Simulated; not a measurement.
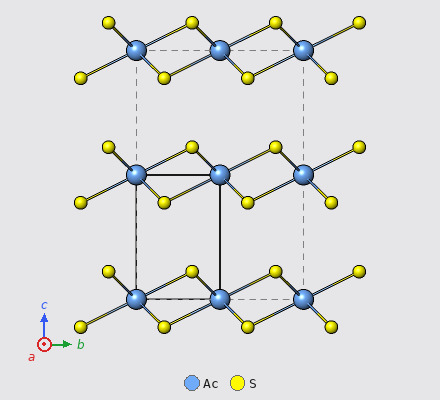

The structure, seen along [100]; the drawing may span several cells.

Given this structure, the end point of a relaxation at fixed volume with the program, DFT PBE, scalar-relativistic, plane waves, PAW; the starting structure was generated, so it need not be a known form of this composition, written in its standard cell:

```cif
data_structure
_symmetry_space_group_name_H-M 'P-3m1'
_symmetry_Int_Tables_number 164
_cell_length_a 4.6425
_cell_length_b 4.6425
_cell_length_c 5.9863
_cell_angle_alpha 90.000
_cell_angle_beta 90.000
_cell_angle_gamma 120.000
_cell_volume 111.73
loop_
_atom_site_label
_atom_site_type_symbol
_atom_site_symmetry_multiplicity
_atom_site_Wyckoff_symbol
_atom_site_fract_x
_atom_site_fract_y
_atom_site_fract_z
_atom_site_occupancy
Ac1 Ac 1 a 0.00000 0.00000 0.00000 1
S1 S 2 d 0.33333 0.66667 0.22318 1
```

Question: What does the kinematic electron diffraction pattern along [100] look like at 100 kV (B = 0.8 Å²)?

Answer: The spots form a rectangular net whose two shortest vectors correspond to d = 5.99 Å and 4.02 Å, 90.0° apart. They are 0 0 1 and 0 1 0. The pattern has symmetry 2. No reflection of this zone is absent.

Strongest reflections with d > 1.20 Å, one of each family (|F|² from tabulated Gaussian fits of the electron scattering factors, times a small damping for the curvature of the Ewald sphere):

```
   hkl  d (Å)  I (strongest = 100)
 0 0 1  5.986                  100
 0 1 1  3.338                   91
 0 1 2  2.401                   52
0 1 -3  1.787                   33
0 2 -1  1.906                   32
0 1 -2  2.401                   29
```

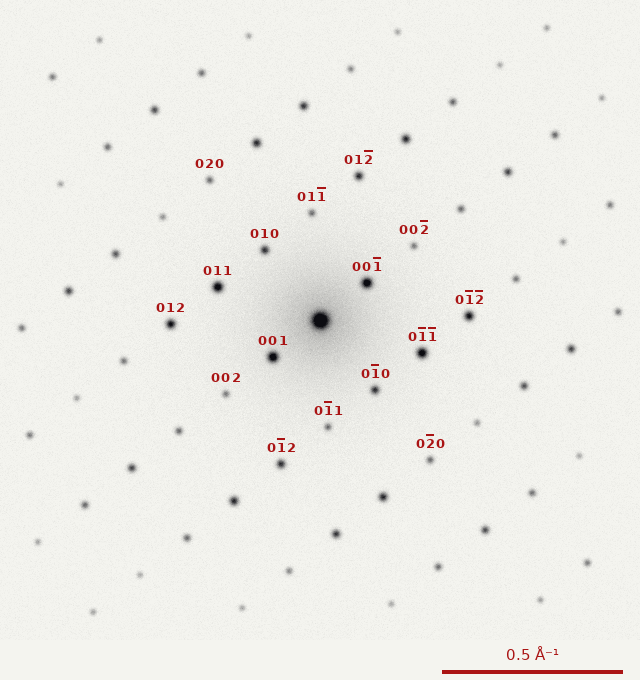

Calculated pattern, seen from the source side with [100] pointing towards the source.

Timing: the PBE fixed-volume relaxation behind this (3 atoms in its input) took 77 s of wall time on 2 threads (processor not recorded). The program was a development build.
